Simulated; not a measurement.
# AlH4N: molecular dynamics, part 2 of 2

Aim: follow the molecule's vibrations and see whether its bonds hold. The start is relaxed first. Runs: 150 steps of 1 fs under a Langevin thermostat at 300 K; 150 steps of 0.5 fs under a Langevin thermostat at 100 K.

RKS B3LYP/def2-SVPD.

### Step 6. Positions and forces

Positions (Å) and forces (eV/Å):

```xyz
6
time_fs=19.0 T=135 dE=0.0922
Al   -0.051   -0.036    0.043   -0.195    0.309    0.115
N     0.107    0.050    1.818   -1.089   -0.061   -0.035
H    -0.723    0.117    2.415    0.348   -0.103   -0.207
H     0.887   -0.237    2.369    0.735    0.022    0.427
H     1.234    0.192   -0.816    0.224   -0.167   -0.202
H    -1.527   -0.125   -0.507   -0.021    0.001   -0.098
6
time_fs=38.0 T=152 dE=0.0450
Al   -0.089   -0.043    0.077   -0.348   -0.131    0.170
N     0.187    0.055    1.857   -0.599    0.166   -0.156
H    -0.614    0.095    2.509    0.841    0.018   -0.350
H     1.078    0.257    2.301   -0.226   -0.133    0.146
H     1.112   -0.171   -0.946    0.042    0.078    0.103
H    -1.626   -0.080   -0.388    0.291    0.002    0.088
6
time_fs=56.0 T=154 dE=0.0814
Al   -0.137   -0.069    0.121   -0.538   -0.240   -0.309
N     0.232    0.132    1.861   -0.256    0.031    0.304
H    -0.377    0.042    2.683    0.312    0.185   -0.553
H     1.170    0.403    2.140   -0.044   -0.161    0.146
H     1.097   -0.283   -0.849    0.028    0.162    0.050
H    -1.655   -0.138   -0.468    0.497    0.023    0.362
6
time_fs=75.0 T=196 dE=0.0872
Al   -0.154   -0.126    0.171   -0.529    0.162   -0.167
N     0.303    0.223    1.849   -0.197   -0.181    1.456
H    -0.347    0.312    2.659    0.774   -0.136   -0.894
H     1.268    0.109    2.184   -0.542    0.276   -0.127
H     1.067   -0.040   -0.807    0.039   -0.170   -0.276
H    -1.720   -0.335   -0.169    0.456    0.049    0.007
6
time_fs=94.0 T=143 dE=0.0916
Al   -0.179   -0.146    0.195   -0.333   -0.354   -0.076
N     0.337    0.257    1.852   -0.048    0.452    1.641
H    -0.355    0.430    2.625    0.951   -0.358   -1.062
H     1.293    0.374    2.242   -0.913   -0.019   -0.547
H     0.820   -0.153   -1.016    0.209    0.056   -0.032
H    -1.685   -0.643   -0.002    0.133    0.224    0.075
6
time_fs=112.0 T=152 dE=0.0674
Al   -0.226   -0.139    0.198   -0.065   -0.087    0.210
N     0.338    0.285    1.844   -0.182    0.506    1.084
H    -0.262    0.199    2.696    0.677    0.136   -1.022
H     1.163    0.858    2.075   -0.452   -0.569   -0.145
H     0.797   -0.137   -0.999    0.037    0.094   -0.054
H    -1.745   -0.557    0.096   -0.015   -0.080   -0.072
6
time_fs=131.0 T=239 dE=0.0795
Al   -0.305   -0.129    0.220    0.426    0.280    0.050
N     0.325    0.342    1.824    0.785    0.552    0.432
H    -0.009    0.106    2.752   -0.223    0.032   -0.061
H     1.171    0.933    1.937   -0.723   -0.681   -0.248
H     0.759    0.160   -0.904   -0.061    0.011   -0.227
H    -1.747   -0.683   -0.006   -0.204   -0.195    0.053
6
time_fs=150.0 T=218 dE=0.1257
Al   -0.398   -0.089    0.238    0.387    0.030   -0.116
N     0.280    0.384    1.820    1.207    0.085   -0.310
H    -0.072    0.320    2.756   -0.308   -0.172    0.414
H     1.296    0.579    1.863   -0.853    0.136   -0.018
H     0.425    0.431   -1.007    0.016   -0.001   -0.030
H    -1.593   -1.070    0.083   -0.450   -0.079    0.059
```

Reading of run 1. Against a set 300 K the second half averages 168 K with a spread of 45 K; 15 meV/atom has gone into potential energy, and a thermostat that acts over some 200 fs has not made it up in 150 fs. The bonds all hold.

### Step 7. Run 2

150 steps of 0.5 fs under a Langevin thermostat at 100 K, starting from the last frame of an earlier run, with new velocities. H is given a mass of 3.016 u.

input.yaml reads:

```yaml
crystal:
  periodic: [false, false, false]
  atoms:
    - { symbol: Al, position_ang: [-0.397888, -0.088558, 0.238472] }
    - { symbol: "N", position_ang: [0.279982, 0.383647, 1.820024] }
    - { symbol: H, position_ang: [-0.071622, 0.31997, 2.75613] }
    - { symbol: H, position_ang: [1.29637, 0.578742, 1.862761] }
    - { symbol: H, position_ang: [0.424974, 0.431196, -1.007146] }
    - { symbol: H, position_ang: [-1.592741, -1.070079, 0.083363] }
basis:
  gaussian: { orbitals: def2-SVPD }
hamiltonian:
  xc: b3lyp
md:
  timestep: 0.5
  n_steps: 150
  ensemble: nvt_langevin
  temperature: 100.0
  initial_velocities: maxwell_boltzmann
  seed: 286153
  friction: 0.005
  masses: [{ species: H, mass: 3.016 }]
```

Launch:

```
$ dft run input.yaml --threads 1 --pin off --max-ram 2048MiB --backend cpu --events-out ev --progress --plain --runs-dir out
```

Standard output, cut to the lines that bear on the results:

```text
Warning: RAYON_NUM_THREADS=1 ignored (pool sized by the plan → 1); use --threads N
[...]
Functional definition: B3LYP
[...]
669 factors; their error is unknown
[...]
mean field -8150.29154745 eV, -299.5176899028 hartree, gradient 2.0e-5 eV, S^2 0.000000; 0 other end points of the search recorded, 0 dependent functions left out
[...]
reference -8150.29180368 eV, -299.5176993192 hartree; 12, 12 occupied and 64, 64 virtual orbitals, 669 factors
md step     0: t =     0.00 fs  T =    83.3 K  F+E_penalty+E_count = -8150.29154745 eV  E_kin = 0.064630 eV  (24 SCF iters)
[...]
md step    19: t =     9.50 fs  T =    75.8 K  F+E_penalty+E_count = -8150.28646344 eV  E_kin = 0.058823 eV  (28 SCF iters)
[...]
md step    38: t =    19.00 fs  T =   154.8 K  F+E_penalty+E_count = -8150.33769500 eV  E_kin = 0.120032 eV  (28 SCF iters)
[...]
md step    57: t =    28.50 fs  T =   179.5 K  F+E_penalty+E_count = -8150.38079513 eV  E_kin = 0.139240 eV  (28 SCF iters)
[...]
md step    74: t =    37.00 fs  T =   144.6 K  F+E_penalty+E_count = -8150.37999272 eV  E_kin = 0.112108 eV  (28 SCF iters)
md step    75: t =    37.50 fs  T =   141.1 K  F+E_penalty+E_count = -8150.37952369 eV  E_kin = 0.109411 eV  (28 SCF iters)
```

### Step 8. The log goes on: dynamics from the last frame of an earlier run

The log, continued, cut to the lines that bear on the results:

```text
md step    76: t =    38.00 fs  T =   143.6 K  F+E_penalty+E_count = -8150.37998257 eV  E_kin = 0.111340 eV  (28 SCF iters)
[...]
md step    94: t =    47.00 fs  T =   123.6 K  F+E_penalty+E_count = -8150.35028491 eV  E_kin = 0.095867 eV  (28 SCF iters)
[...]
md step   112: t =    56.00 fs  T =    75.7 K  F+E_penalty+E_count = -8150.32145012 eV  E_kin = 0.058706 eV  (28 SCF iters)
[...]
md step   130: t =    65.00 fs  T =    58.2 K  F+E_penalty+E_count = -8150.30435620 eV  E_kin = 0.045160 eV  (28 SCF iters)
[...]
md step   148: t =    74.00 fs  T =   104.1 K  F+E_penalty+E_count = -8150.34202017 eV  E_kin = 0.080749 eV  (28 SCF iters)
[...]
md step   149: t =    74.50 fs  T =   108.6 K  F+E_penalty+E_count = -8150.34067339 eV  E_kin = 0.084230 eV  (28 SCF iters)
[...]
md step   150: t =    75.00 fs  T =   111.0 K  F+E_penalty+E_count = -8150.33992228 eV  E_kin = 0.086061 eV  (25 SCF iters)
Total energy: -8150.34017964 eV, -299.5194771026 hartree
Atom 0 at    -0.469656    -0.063300     0.302938 Å, force     0.156741     0.285266    -0.237111 eV/Å
Atom 1 at     0.439158     0.290601     1.812940 Å, force     0.575161     0.563699    -0.435585 eV/Å
Atom 2 at     0.260720    -0.209367     2.671032 Å, force    -0.052363     0.081321     0.307312 eV/Å
Atom 3 at     1.218994     0.961392     1.925431 Å, force    -0.605465    -0.729778    -0.092323 eV/Å
Atom 4 at     0.077403     0.387683    -1.144577 Å, force    -0.050962    -0.018717     0.411177 eV/Å
Atom 5 at    -1.871579    -0.762920     0.454538 Å, force    -0.023112    -0.181791     0.046529 eV/Å
Dipole moment:     0.151504     0.021983     0.203616 e Å
```

Run time: 7.4 min. Hardware: 1 thread of Intel Xeon Platinum 8259CL at 2.50GHz (Skylake/Cascade Lake), shared host; peak memory 0.14 GiB.

### Step 9. The trajectory

The trajectory, every 6 steps (energies from step 0):

| time (fs) | T (K) | potential energy change (meV/atom) |
| --- | --- | --- |
| 0.0 | 83 | 0.0 |
| 3.0 | 88 | -1.0 |
| 6.0 | 77 | 0.8 |
| 9.0 | 69 | 1.4 |
| 12.0 | 95 | -1.1 |
| 15.0 | 104 | -2.9 |
| 18.0 | 159 | -7.7 |
| 21.0 | 135 | -7.3 |
| 24.0 | 155 | -11.0 |
| 27.0 | 171 | -14.1 |
| 30.0 | 178 | -16.4 |
| 33.0 | 194 | -18.6 |
| 36.0 | 149 | -15.4 |
| 39.0 | 154 | -15.2 |
| 42.0 | 156 | -14.4 |
| 45.0 | 131 | -11.6 |
| 48.0 | 114 | -8.6 |
| 51.0 | 66 | -3.9 |
| 54.0 | 65 | -3.7 |
| 57.0 | 76 | -5.0 |
| 60.0 | 75 | -4.1 |
| 63.0 | 74 | -3.6 |
| 66.0 | 52 | -2.0 |
| 69.0 | 91 | -6.6 |
| 72.0 | 110 | -9.5 |
| 75.0 | 111 | -8.1 |

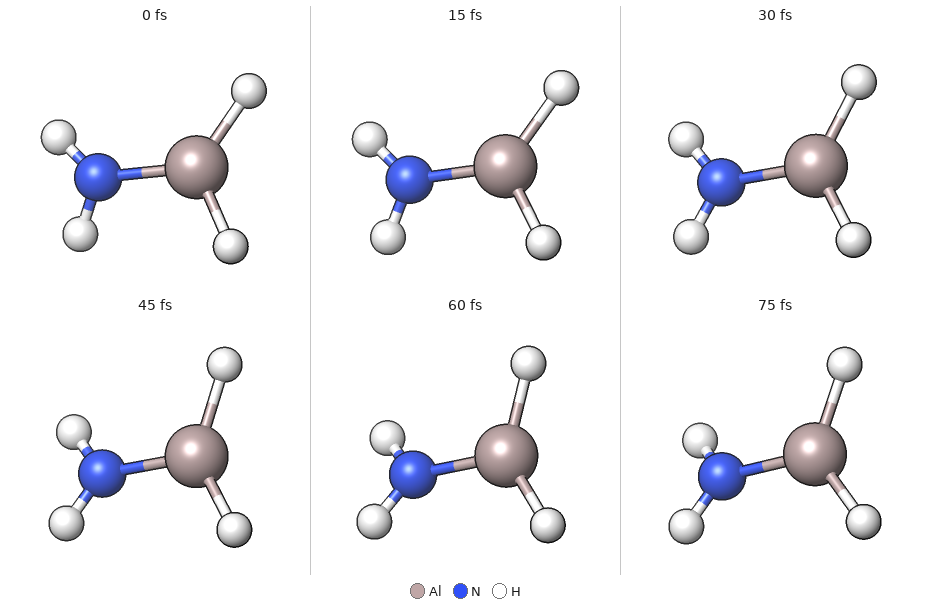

The system at six times, viewed from a chosen angle. Sticks join atoms within a bonding distance in each frame.

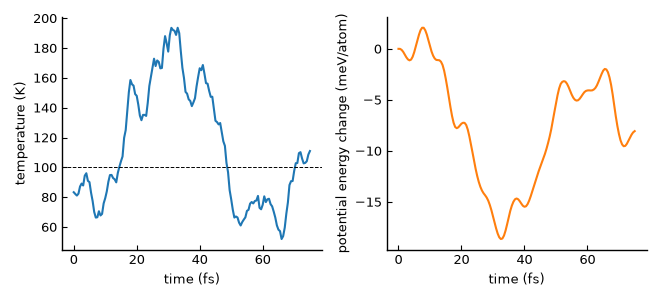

Traces against time; each panel has its own scale. The dashed line is the set temperature.

### Step 10. Frames from the trajectory

Positions (Å) and forces (eV/Å):

```xyz
6
time_fs=9.5 T=76 dE=0.0051
Al   -0.406   -0.074    0.253   -0.597   -0.765   -0.330
N     0.317    0.356    1.811   -0.336   -0.086    0.643
H    -0.037    0.320    2.765   -0.067   -0.169   -0.276
H     1.283    0.627    1.844    0.484    0.365   -0.023
H     0.359    0.412   -1.004    0.296    0.208   -0.340
H    -1.658   -1.080    0.024    0.220    0.447    0.326
6
time_fs=19.0 T=155 dE=-0.0461
Al   -0.424   -0.078    0.259    0.408    0.046   -0.619
N     0.360    0.328    1.816   -0.720   -0.233    0.018
H    -0.039    0.267    2.751    0.185   -0.092   -0.184
H     1.292    0.702    1.838    0.374    0.300    0.131
H     0.326    0.451   -1.072   -0.113   -0.097    0.381
H    -1.688   -1.004    0.069   -0.134    0.076    0.273
6
time_fs=28.0 T=167 dE=-0.0874
Al   -0.432   -0.081    0.259    0.541    0.275   -0.221
N     0.383    0.298    1.812    0.638    0.492   -0.421
H    -0.016    0.167    2.727   -0.006   -0.107    0.333
H     1.281    0.811    1.871   -0.834   -0.448   -0.002
H     0.281    0.461   -1.062   -0.047   -0.073    0.163
H    -1.739   -0.926    0.185   -0.291   -0.138    0.148
6
time_fs=37.5 T=141 dE=-0.0880
Al   -0.427   -0.083    0.257   -0.660   -0.247    0.398
N     0.393    0.286    1.796   -0.743   -0.399    0.500
H     0.036    0.050    2.723    0.039   -0.033   -0.343
H     1.188    0.876    1.911    0.733    0.426   -0.055
H     0.235    0.459   -1.033    0.187    0.096   -0.437
H    -1.839   -0.867    0.342    0.444    0.157   -0.063
6
time_fs=47.0 T=124 dE=-0.0587
Al   -0.440   -0.092    0.262    0.137    0.449    0.151
N     0.396    0.283    1.805    0.278    0.358   -0.130
H     0.089   -0.081    2.702    0.098    0.166   -0.015
H     1.153    0.970    1.911   -0.344   -0.575    0.035
H     0.241    0.477   -1.074   -0.211   -0.211    0.189
H    -1.850   -0.771    0.475    0.041   -0.187   -0.230
6
time_fs=56.0 T=76 dE=-0.0299
Al   -0.447   -0.088    0.272    0.225    0.506    0.179
N     0.402    0.286    1.803    0.070    0.129   -0.344
H     0.165   -0.139    2.685   -0.121   -0.002    0.296
H     1.112    0.996    1.929    0.209   -0.130    0.005
H     0.195    0.450   -1.083   -0.141   -0.135    0.098
H    -1.847   -0.720    0.539   -0.241   -0.368   -0.234
6
time_fs=65.5 T=57 dE=-0.0118
Al   -0.452   -0.070    0.282   -0.719   -0.101    0.774
N     0.420    0.292    1.797   -0.465   -0.742    0.557
H     0.246   -0.174    2.693   -0.186    0.204   -0.434
H     1.131    0.971    1.953    0.810    0.540   -0.118
H     0.119    0.396   -1.065    0.239    0.194   -0.578
H    -1.900   -0.718    0.524    0.320   -0.095   -0.201
6
time_fs=75.0 T=111 dE=-0.0484
Al   -0.470   -0.063    0.303    0.157    0.285   -0.237
N     0.439    0.291    1.813    0.575    0.564   -0.436
H     0.261   -0.209    2.671   -0.052    0.081    0.307
H     1.219    0.961    1.925   -0.606   -0.730   -0.092
H     0.077    0.388   -1.145   -0.051   -0.019    0.411
H    -1.872   -0.763    0.455   -0.023   -0.182    0.046
```

Reading of run 2. Against a set 100 K the second half averages 98 K with a spread of 34 K. No bond forms or breaks.

### Step 11. Results

What follows sums up all 2 parts.

| quantity | value |
| --- | --- |
| relaxation of the start | 5 moves, 0.375 eV lower |
| run 1: length | 150 steps of 1 fs |
| run 1: temperature, first and last step | 250 and 218 K |
| run 1: temperature, second half | mean 168 K, from 106 to 272 K |
| run 1: potential energy, second half | +15 meV/atom from this run's first step |
| run 1: bonds formed or broken | 0 |
| run 2: length | 150 steps of 0.5 fs |
| run 2: temperature, first and last step | 83 and 111 K |
| run 2: temperature, second half | mean 98 K, from 52 to 169 K |
| run 2: potential energy, second half | -7 meV/atom from this run's first step |
| run 2: bonds formed or broken | 0 |

**Reading.** Mean temperatures of the second halves: 168 K, 98 K. No bond formed or broke in any run. Averages from a run of 75 fs with 6 atoms are rough.
